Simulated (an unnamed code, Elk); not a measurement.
# Dielectric function and optical constants of MoS3 (model structure)

Aim: the dielectric function of MoS3 (model structure), and the optical constants that follow from it. The cell was made here by substitution or stacking, whether or not such a phase is known. It was built so: All O replaced by S and W replaced by Mo in the Pm-3m structure of WO3. The cell is first relaxed with the unnamed code.

Method: DFT, PBE, all-electron APW+lo, Dirac cores, scalar-relativistic bands, independent-particle optical response without local fields, in Elk 11.2.3 (patched build).

## (1) The starting structure

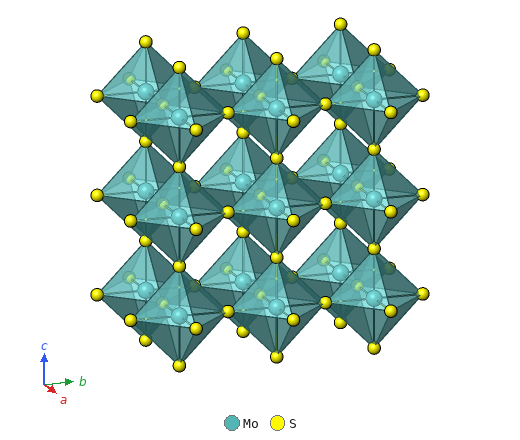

The starting structure, seen slightly off an axis (molybdenum teal, sulfur yellow). 1×2×2 cells are drawn. Some periodic images of atoms are drawn too.

Structure file:

```cif
data_structure
_symmetry_space_group_name_H-M 'P 1'
_symmetry_Int_Tables_number 1
_cell_length_a 4.8434
_cell_length_b 4.8434
_cell_length_c 4.8434
_cell_angle_alpha 90.000
_cell_angle_beta 90.000
_cell_angle_gamma 90.000
_cell_volume 113.62
loop_
_atom_site_label
_atom_site_type_symbol
_atom_site_fract_x
_atom_site_fract_y
_atom_site_fract_z
_atom_site_occupancy
Mo1 Mo 0.00000 0.00000 0.00000 1
S2 S 0.50000 0.00000 0.00000 1
S3 S 0.00000 0.50000 0.00000 1
S4 S 0.00000 0.00000 0.50000 1
```

## (2) Relaxation

The structure was built or cut out here, so it is relaxed before any spectrum is computed.

This step: DFT, PBE, plane-wave PAW, default files, scalar-relativistic, relaxation (unnamed code).

File input.yaml:

```yaml
crystal:
  lattice:
    - [4.84339554, 0.0, 0.0]
    - [0.0, 4.84339554, 0.0]
    - [0.0, 0.0, 4.84339554]
  atoms:
    - { symbol: Mo, position: [0.0, 0.0, 0.0] }
    - { symbol: S, position: [0.5, 0.0, 0.0] }
    - { symbol: S, position: [0.0, 0.5, 0.0] }
    - { symbol: S, position: [0.0, 0.0, 0.5] }
kpoints:
  mp_grid: { grid: [5, 5, 5] }
scf:
  occupations: { method: fermi_dirac, width: 0.05 }
hamiltonian:
  xc: pbe
output:
  forces: true
  stress: true
relax:
  f_tol: 0.02
  max_steps: 50
  cell: {}
```

Run with:

```bash
> dft run input.yaml --threads 4 --pin off --max-ram 8192MiB --backend cpu --events-out ev --progress --plain --runs-dir out
```

Numbers of over 12 decimals in the logs are rounded to 6 here.

Log:

```text
Engine: dft, aarch64-unknown-linux-gnu
Pseudopotentials: kind: paw
Pseudopotential: Mo, paw, valence charge 14, recommended cutoff 420 eV (normal), Mo.paw
Pseudopotential: S, paw, valence charge 6, recommended cutoff 420 eV (normal), S.paw
Functional definition: PBE
  parameter kappa = 0.804
  parameter beta = 0.066725
  exchange = pbe_x(kappa = kappa, mu = beta*pi^2/3)
  correlation = pbe_c(beta = beta)
Crystal: 4 atoms, lattice volume = 113.619 Å³
Basis set: ecut = 420 eV, 2205 PW (Γ), exchange–correlation on 72×72×72 points (8 copies of the dense FFT grid, shifted against one another)
Bands: 20, of which v1, the nominal top of the filled ones, is band 16 counted from 1 (15 counted from 0)
Symmetry: 48 space group operations
Space group: Pm-3m (ITA 221), of the structure as read, at distance tolerance 4.8e-5 Å
k-points: 10 of 125
Non-local potential: Mo, projectors of the file, l = 0: 3, l = 1: 2, l = 2: 2, l = 3: 1
Non-local potential: S, projectors of the file, l = 0: 2, l = 1: 2, l = 2: 2
PAW form: soft (Blöchl's): semilocal exchange-correlation on the pseudo side does not see the compensation charge
PAW one-centre angular grid: Mo, 590 points (default); XC on 64 Gauss nodes
PAW one-centre angular grid: S, 110 points (default); XC on 64 Gauss nodes
Initial density: superposition of atomic densities (neutral atoms: chi_scale 0, normalization atom), corrected by the library's trained network
Initial wavefunctions: pseudopotential atomic-orbital guess
Functional: x = pbe(κ = 0.804, μ = 0.219515), c = pbe(β = 0.066725)
SCF iter   1: F=—  HF=-7661.887073 eV  |F-HF|=—  |Δ(HF+E_count)|=         —  Δρ=2.69e-3  dr2=1.61e-2  ethr=1.77e-3  ⟨swp⟩=6.2  Hψ=2185  notcnv=0
automatic band count: the SCF goes on with 24 bands, as 20 were too few: the levels above may hold too much charge
preconditioner: auto → LDOS  [metal: Δε(μ)=0.049 eV  Ē_g=8.919 eV  σ=0.050 eV  W_gap=0.23  n_scr=18 (ndim 8)  ℏωp=17.1 eV  f_vac=0.181  D(μ)=7.76/eV (n_scr^D=80)  β→1.0]
SCF iter   2: F=—  HF=-7661.889879 eV  |F-HF|=—  |Δ(HF+E_count)|=   2.81e-3  Δρ=5.51e-4  dr2=2.07e-4  ethr=5.03e-5  ⟨swp⟩=2.6  Hψ=510  notcnv=0  defer=4
SCF iter   3: F=—  HF=-7661.890036 eV  |F-HF|=—  |Δ(HF+E_count)|=   1.57e-4  Δρ=1.56e-4  dr2=5.35e-5  ethr=6.46e-7  ⟨swp⟩=2.0  Hψ=463  notcnv=0  defer=4
SCF iter   4: F=—  HF=-7661.890243 eV  |F-HF|=—  |Δ(HF+E_count)|=   2.07e-4  Δρ=3.64e-5  dr2=3.62e-6  ethr=1.67e-7  ⟨swp⟩=1.5  Hψ=255  notcnv=0  defer=4
SCF iter   5: F=—  HF=-7661.890242 eV  |F-HF|=—  |Δ(HF+E_count)|=   9.47e-7  Δρ=1.21e-5  dr2=2.41e-7  ethr=1.13e-8  ⟨swp⟩=2.6  Hψ=365  notcnv=0  defer=4
SCF iter   6: F=-7661.890242 eV  HF=-7661.890242 eV  |F-HF|=8.49e-9  |Δ(HF+E_count)|=   4.96e-9  Δρ=2.46e-6  dr2=1.19e-8  ethr=3.13e-10  ⟨swp⟩=4.0  Hψ=783  notcnv=0
SCF 1 converged in 6 iterations: F = -7661.890242 eV  dr2 = 1.19e-8
  greatest PAW one-centre occupation: 0.998 electrons in one spin orbital (limit 2), on the Mo atom at site 0 (counted from 0), in its partial waves of l = 0
relax step   1: F+E_penalty+E_count = -7661.89024181 eV  Δ(F+E_penalty+E_count) = +0.000e0 eV  max|allowed force component| = 2.646e-29 eV/Å  Δτ_max = 0.0000 Å  P = -6.702 GPa  Ω = 113.619 Å³  (6 SCF iters, dr2 threshold 1.00e-7 eV, accepted)
Crystal: 4 atoms, lattice volume = 100.757 Å³
Basis set: ecut = 420 eV, 1935 PW (Γ), exchange–correlation on 72×72×72 points (8 copies of the dense FFT grid, shifted against one another)
Bands: 24, of which v1, the nominal top of the filled ones, is band 16 counted from 1 (15 counted from 0)
Initial density: handed on by an earlier stage of this run
Initial wavefunctions: those handed on with the density
iter 1 solved again at ethr=1.52e-4 eV; its pass at ethr=3.10e-3 eV (dr2=4.85e-2 eV) is discarded
SCF iter   1: F=—  HF=-7662.139969 eV  |F-HF|=—  |Δ(HF+E_count)|=         —  Δρ=6.13e-3  dr2=4.93e-2  ethr=1.52e-4  ⟨swp⟩=1.5  Hψ=1358  notcnv=0
preconditioner: auto → LDOS  [metal: Δε(μ)=0.029 eV  Ē_g=9.546 eV  σ=0.050 eV  W_gap=0.14  n_scr=18 (ndim 8)  ℏωp=18.1 eV  f_vac=0.137  D(μ)=8.73/eV (n_scr^D=92)  β→1.0]
SCF iter   2: F=—  HF=-7662.124083 eV  |F-HF|=—  |Δ(HF+E_count)|=   1.59e-2  Δρ=2.20e-3  dr2=3.00e-3  ethr=1.52e-4  ⟨swp⟩=2.2  Hψ=439  notcnv=0
SCF iter   3: F=—  HF=-7662.124797 eV  |F-HF|=—  |Δ(HF+E_count)|=   7.14e-4  Δρ=6.66e-4  dr2=7.31e-4  ethr=9.36e-6  ⟨swp⟩=2.7  Hψ=399  notcnv=0
SCF iter   4: F=—  HF=-7662.124753 eV  |F-HF|=—  |Δ(HF+E_count)|=   4.41e-5  Δρ=2.07e-4  dr2=5.27e-5  ethr=2.28e-6  ⟨swp⟩=2.0  Hψ=365  notcnv=0
SCF iter   5: F=—  HF=-7662.124792 eV  |F-HF|=—  |Δ(HF+E_count)|=   3.90e-5  Δρ=6.32e-5  dr2=6.20e-6  ethr=1.65e-7  ⟨swp⟩=2.3  Hψ=378  notcnv=0
SCF iter   6: F=-7662.124792 eV  HF=-7662.124792 eV  |F-HF|=2.73e-7  |Δ(HF+E_count)|=   3.82e-7  Δρ=1.25e-5  dr2=3.05e-7  ethr=1.25e-9  ⟨swp⟩=3.5  Hψ=856  notcnv=0
SCF 2 converged in 6 iterations: F = -7662.124792 eV  dr2 = 3.05e-7
relax step   2: F+E_penalty+E_count = -7662.12479162 eV  Δ(F+E_penalty+E_count) = -2.345e-1 eV  max|allowed force component| = 1.329e-30 eV/Å  Δτ_max = 0.0000 Å  P = +1.866 GPa  Ω = 100.757 Å³  energy of the carried Pulay correction = +6.388e-4 eV  (6 SCF iters, dr2 threshold 4.00e-7 eV, accepted)
Crystal: 4 atoms, lattice volume = 103.303 Å³
Basis set: ecut = 420 eV, 2007 PW (Γ), exchange–correlation on 72×72×72 points (8 copies of the dense FFT grid, shifted against one another)
iter 1 solved again at ethr=1.39e-5 eV; its pass at ethr=3.10e-3 eV (dr2=4.45e-3 eV) is discarded
SCF iter   1: F=—  HF=-7662.137340 eV  |F-HF|=—  |Δ(HF+E_count)|=         —  Δρ=1.50e-3  dr2=4.00e-3  ethr=1.39e-5  ⟨swp⟩=1.6  Hψ=1290  notcnv=0
preconditioner: auto → LDOS  [metal: Δε(μ)=0.009 eV  Ē_g=9.383 eV  σ=0.050 eV  W_gap=0.05  n_scr=18 (ndim 8)  ℏωp=17.9 eV  f_vac=0.160  D(μ)=8.10/eV (n_scr^D=80)  β→1.0]
SCF iter   2: F=—  HF=-7662.136341 eV  |F-HF|=—  |Δ(HF+E_count)|=   9.99e-4  Δρ=4.87e-4  dr2=1.52e-4  ethr=1.25e-5  ⟨swp⟩=2.6  Hψ=378  notcnv=0
SCF iter   3: F=—  HF=-7662.136442 eV  |F-HF|=—  |Δ(HF+E_count)|=   1.01e-4  Δρ=1.22e-4  dr2=2.71e-5  ethr=4.74e-7  ⟨swp⟩=2.1  Hψ=367  notcnv=0
SCF iter   4: F=—  HF=-7662.136439 eV  |F-HF|=—  |Δ(HF+E_count)|=   2.71e-6  Δρ=4.49e-5  dr2=2.60e-6  ethr=8.46e-8  ⟨swp⟩=2.7  Hψ=387  notcnv=0
SCF iter   5: F=-7662.136439 eV  HF=-7662.136439 eV  |F-HF|=2.58e-7  |Δ(HF+E_count)|=   2.81e-7  Δρ=1.41e-5  dr2=3.17e-7  ethr=1.25e-9  ⟨swp⟩=4.9  Hψ=841  notcnv=0
SCF 3 converged in 5 iterations: F = -7662.136439 eV  dr2 = 3.17e-7
relax step   3: F+E_penalty+E_count = -7662.13643897 eV  Δ(F+E_penalty+E_count) = -1.165e-2 eV  max|allowed force component| = 1.315e-30 eV/Å  Δτ_max = 0.0000 Å  P = -0.334 GPa  Ω = 103.303 Å³  energy of the carried Pulay correction = +5.063e-4 eV  (5 SCF iters, dr2 threshold 4.00e-7 eV, accepted)
[...]
relax step   4: F+E_penalty+E_count = -7662.13688591 eV  Δ(F+E_penalty+E_count) = -4.469e-4 eV  max|allowed force component| = 5.382e-31 eV/Å  Δτ_max = 0.0000 Å  P = -0.012 GPa  Ω = 102.909 Å³  energy of the carried Pulay correction = +5.266e-4 eV  (4 SCF iters, dr2 threshold 2.79e-7 eV, accepted)
Basis set: ecut = 420 eV, 2007 PW (Γ), exchange–correlation on 64×64×64 points (8 copies of the dense FFT grid, shifted against one another)
Initial wavefunctions: pseudopotential atomic-orbital guess (no wavefunctions were taken with the density)
iter 1 solved again at ethr=5.21e-7 eV; its pass at ethr=3.10e-3 eV (dr2=1.67e-4 eV) is discarded
SCF iter   1: F=—  HF=-7662.135886 eV  |F-HF|=—  |Δ(HF+E_count)|=         —  Δρ=9.55e-5  dr2=1.38e-6  ethr=5.21e-7  ⟨swp⟩=3.1  Hψ=1866  notcnv=0
preconditioner: auto → LDOS  [metal: Δε(μ)=0.035 eV  Ē_g=9.409 eV  σ=0.050 eV  W_gap=0.17  n_scr=18 (ndim 8)  ℏωp=17.9 eV  f_vac=0.157  D(μ)=8.30/eV (n_scr^D=92)  β→1.0]
SCF iter   2: F=—  HF=-7662.136288 eV  |F-HF|=—  |Δ(HF+E_count)|=   4.02e-4  Δρ=1.46e-5  dr2=1.39e-7  ethr=4.30e-9  ⟨swp⟩=2.1  Hψ=409  notcnv=0
SCF iter   3: F=—  HF=-7662.136288 eV  |F-HF|=—  |Δ(HF+E_count)|=   3.13e-8  Δρ=3.25e-6  dr2=1.36e-8  ethr=4.35e-10  ⟨swp⟩=2.0  Hψ=374  notcnv=0
SCF iter   4: F=—  HF=-7662.136288 eV  |F-HF|=—  |Δ(HF+E_count)|=  9.00e-11  Δρ=6.21e-7  dr2=5.70e-10  ethr=4.26e-11  ⟨swp⟩=2.3  Hψ=391  notcnv=0
SCF iter   5: F=—  HF=-7662.136288 eV  |F-HF|=—  |Δ(HF+E_count)|=  7.37e-11  Δρ=1.86e-7  dr2=4.30e-11  ethr=1.78e-12  ⟨swp⟩=2.8  Hψ=395  notcnv=0
SCF iter   6: F=-7662.136288 eV  HF=-7662.136288 eV  |F-HF|=3.64e-12  |Δ(HF+E_count)|=  4.55e-12  Δρ=5.41e-8  dr2=5.22e-12  ethr=1.00e-12  ⟨swp⟩=4.0  Hψ=737  notcnv=0
SCF 5 converged in 6 iterations: F = -7662.136288 eV  dr2 = 5.22e-12
relax step   5: F+E_penalty+E_count = -7662.13628828 eV  Δ(F+E_penalty+E_count) = +5.976e-4 eV  max|allowed force component| = 6.718e-31 eV/Å  Δτ_max = 0.0000 Å  P = -0.009 GPa  Ω = 102.909 Å³  stress off target by 9.38e-3 GPa  SCF on the basis re-selected at this cell (its energy is not comparable with the rows above)  (6 SCF iters)
basis re-selected at this cell: Δ(F+E_penalty+E_count) = +5.976e-4 eV, ΔP = +0.003 GPa vs the last step (what re-selecting the basis moved, of the pressure what is left beyond the Pulay correction that the steps carried, after the strain that the cell walked since its last selection, with what the two solves' SCF thresholds leave and, on support functions, any second-order correction that the steps lacked; it is no measure of the basis error at this ecutwfc). The dense FFT grid was sized anew with the basis: this SCF ran on 32×32×32 points, the steps before it on 36×36×36, so part of this shift can come from that change (see relax.cell in the input reference). [rest of the remark cut]
SCF converged after 6 iterations
Free energy (F): -7662.136288 eV
Harris-Foulkes:  -7662.136288 eV  (|F-HF|=3.64e-12)
Internal energy: -7662.072574 eV  (E = F + TS)
E sigma→0 (E₀):  -7662.104431 eV
Entropy (-TS):   -0.063714 eV (-15.929 meV/atom)
Fermi energy:    5.096784 eV
--- Per-component energies (eV) ---
  E_band       = -311.928311
  E_kinetic    = 757.033899
  E_local      = -2508.817258  (includes V_loc(G=0)·N_el)
  E_nonlocal   = 226.426588
  E_hartree    = 928.902547
  E_xc         = -471.607342
  E_vxc        = -486.897205  (∫ρ·V_xc dr)
  E_paw        = -5001.204744  (= ΣΔE_a)
  E_vpaw       = -157.479544  (= ΣTr[D̂ρ^β])
  E_aug_tail   = 0.000043  (compensation charges beyond the density's cutoff)
  E_ewald      = -1592.806307
  E_smearing   = -0.063714  (= −TS)
  E_closure    = -0.000000  (closes the sum)
  Σ components = -7662.136288   (vs F -7662.136288, Δ=0.00e0)
--- Forces (eV/Å), atoms counted from 1 ---
  atom   1  Mo    -0.00000000    -0.00000000    -0.00000000
  atom   2  S      0.00000000    -0.00000000    -0.00000000
  atom   3  S     -0.00000000     0.00000000     0.00000000
  atom   4  S      0.00000000    -0.00000000    -0.00000000
  max |Σ_I F_I| component: 1.19e-30 eV/Å
--- Stress (GPa, compression-positive) ---
       -0.009379       0.000000       0.000000
        0.000000      -0.009379      -0.000000
        0.000000      -0.000000      -0.009379
  P = ⅓ Tr σ = -0.0094 GPa (-0.094 kbar)
--- Relaxed structure (4 steps of the walk, 4 accepted, 1 SCFs on fresh bases) ---
  F+E_penalty+E_count = -7662.13628828 eV   max|allowed force component| = 6.718e-31 eV/Å   (the final SCF, on the basis selected at the relaxed cell)
  cell:  # Å, volume = 102.9087 Å³
    - [4.686163, 0, 0]
    - [0, 4.686163, 0]
    - [0, 0, 4.686163]
  atoms:
    - { symbol: Mo, position: [0, 0, 0] }
    - { symbol: S, position: [0.5, 0, 0] }
    - { symbol: S, position: [0, 0.5, 0] }
    - { symbol: S, position: [0, 0, 0.5] }
```

It took 2.1 s on 4 threads of Arm Neoverse V2, shared host; peak memory 0.38 GiB.

Step by step:

| step | energy less that of the first step (eV) | largest force component (eV/Å) | pressure (GPa) | volume (Å³) |
| --- | --- | --- | --- | --- |
| 1 | 0.0000 | 0.0000 | -6.70 | 113.62 |
| 2 | -0.2345 | 0.0000 | 1.87 | 100.76 |
| 3 | -0.2462 | 0.0000 | -0.33 | 103.30 |
| 4 | -0.2466 | 0.0000 | -0.01 | 102.91 |
| 5* | -0.2460 | 0.0000 | -0.01 | 102.91 |

Relaxation steps marked * repeat the geometry before them on a plane-wave basis chosen anew for their cell, so energy and pressure can jump there.

The run keeps the 48 symmetry operations that it works with, so distortions that break them were not tested.

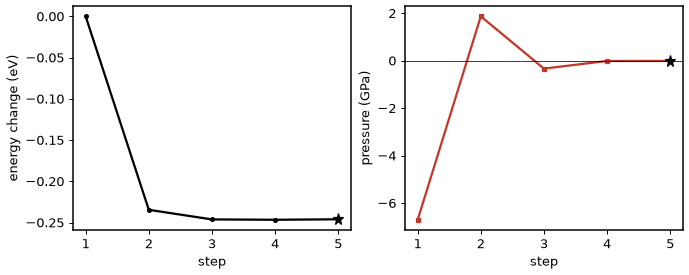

Energy and pressure along the relaxation. Stars mark steps on a basis chosen anew.

| conventional cell, symmetrised | before | after | change |
| --- | --- | --- | --- |
| a (Å) | 4.843 | 4.686 | -3.2 % |
| b (Å) | 4.843 | 4.686 | -3.2 % |
| c (Å) | 4.843 | 4.686 | -3.2 % |
| volume (Å³/atom) | 28.40 | 25.73 | -9.4 % |

The relaxed structure:

```xyz
4
Lattice="4.6862 0.0000 0.0000 0.0000 4.6862 0.0000 0.0000 0.0000 4.6862" Properties=species:S:1:pos:R:3 pbc="T T T"
Mo    0.0000    0.0000    0.0000
S     2.3431    0.0000    0.0000
S     0.0000    2.3431    0.0000
S     0.0000    0.0000    2.3431
```

The relaxation ends with a pressure of -0.01 GPa.

[end of part 1 of 2]

[Machine, clock and banner lines and Python warnings are left out of the logs.]

[Logs are printed without paths, hosts, clocks, repeated set-up lines and the standing remarks that a program may print on its own settings, such as how far it seeks lower states.]

[Hosts, paths, dates, database ids (printed as entryN), source tags and the programs' standing remarks are cut or masked in the printed files.]
